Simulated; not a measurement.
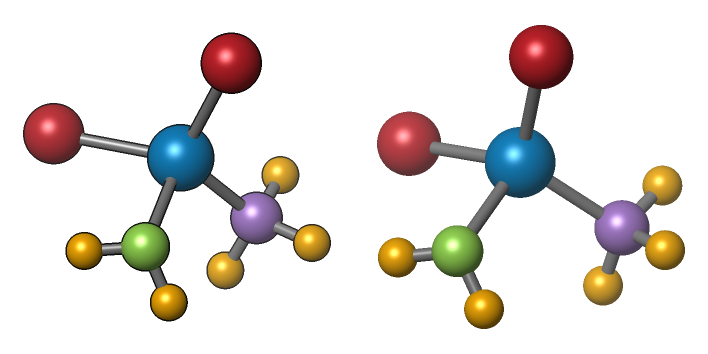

Two views of one molecule. Colours: aluminium blue, carbon purple, chlorine red, hydrogen orange, oxygen green.

What is the molecular formula?

CH5AlCl2O, 10 atoms: 1 carbon, 5 hydrogen, 1 aluminium, 2 chlorine and 1 oxygen.

How many atoms are distinct by symmetry?

10: 1 Al, 1 C, 1 Cl, 1 Cl, 1 H, 1 O, 1 H, 1 H, 1 H, 1 H.

Give the symmetry (Schoenflies symbol).

C1.

How many bonds of each kind are drawn?

3 C–H, 2 Al–Cl, 2 O–H, 1 C–Al, 1 Al–O. Sticks follow a distance rule.

The parts below concern this one geometry. Atoms keep their numbers from picture to picture. Computed geometry: PBE0-D4/def2-TZVP optimisation.

## Geometry

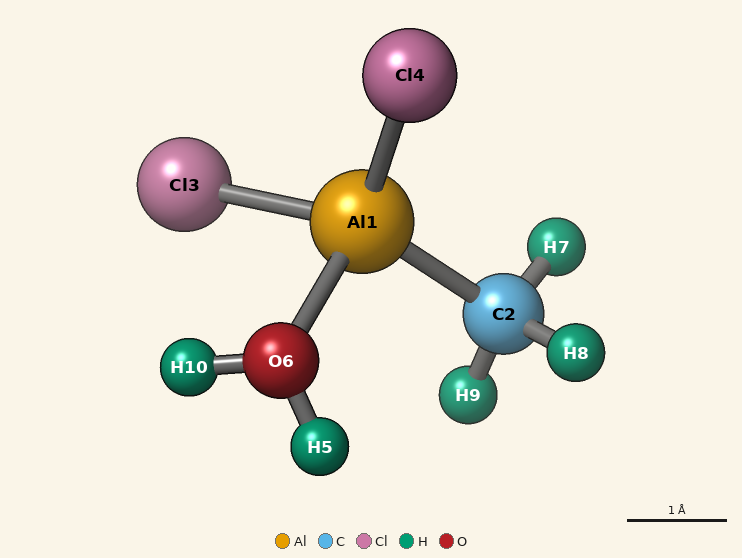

Numbered structure.

Give these bond angles: C2–Al1–Cl3, C2–Al1–Cl4, C2–Al1–O6, Cl3–Al1–Cl4, Cl3–Al1–O6, Cl4–Al1–O6, Al1–C2–H7, Al1–C2–H8, Al1–C2–H9, Al1–O6–H5, Al1–O6–H10.

```
      angle  degrees
 C2–Al1–Cl3    118.7
 C2–Al1–Cl4    118.7
  C2–Al1–O6    102.9
Cl3–Al1–Cl4    114.1
 Cl3–Al1–O6     93.2
 Cl4–Al1–O6    102.9
  Al1–C2–H7    110.1
  Al1–C2–H8    112.1
  Al1–C2–H9    112.6
  Al1–O6–H5    116.5
 Al1–O6–H10    108.3
```

## Electronic properties

Level of theory: RKS PBE-D4/def2-TZVPP.

Give the dispersion correction at this level.

−23.2 kJ/mol.

## Vibrations

Harmonic vibrations computed with RKS PBE0-D4/def2-TZVP at a stationary point of the same level.

How many vibrational modes are there, and where do they lie?

24 modes: 89, 107, 125, 154, 160, 169, 189, 392, 414, 443, 529, 605, 668, 704, 733, 1230, 1443, 1449, 1616, 3036, 3116, 3120, 3769, 3882 cm⁻¹.

## Dipole moment

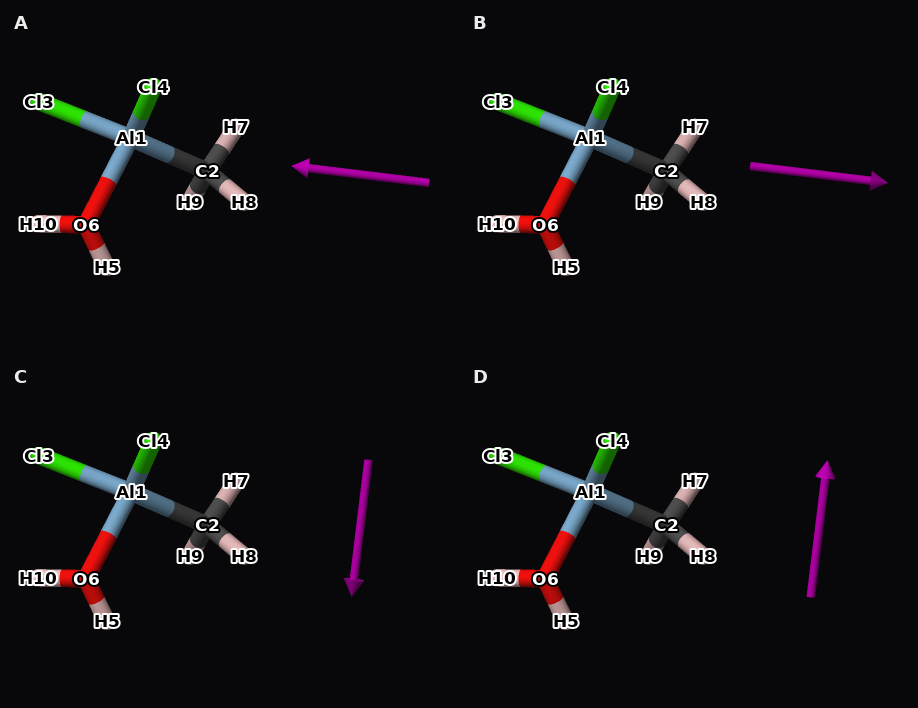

The same molecule four times, each with an arrow. Method: RKS PBE0-D4/def2-TZVP.

Which arrow points along the dipole moment, from the negative to the positive end?

C. The dipole moment is 5.51 D; it points from the side of Cl4 to the side of H5 (the outermost atoms at the two ends).

Wall times with 10 atoms in the input: PBE-D4/def2-TZVPP, 4 s; PBE0-D4/def2-TZVP, 89 s; PBE0-D4/def2-TZVP vibrational analysis, 3.3 min. They ran on 8 threads of Intel Xeon at 2.5 GHz. Launch command: `dft run in.yaml --threads 8 --pin off --events-out ev --progress --plain --max-ram 19148MiB`. The times give a sense of scale, and aren't a controlled comparison. The hosts were shared, and the program was a development build.
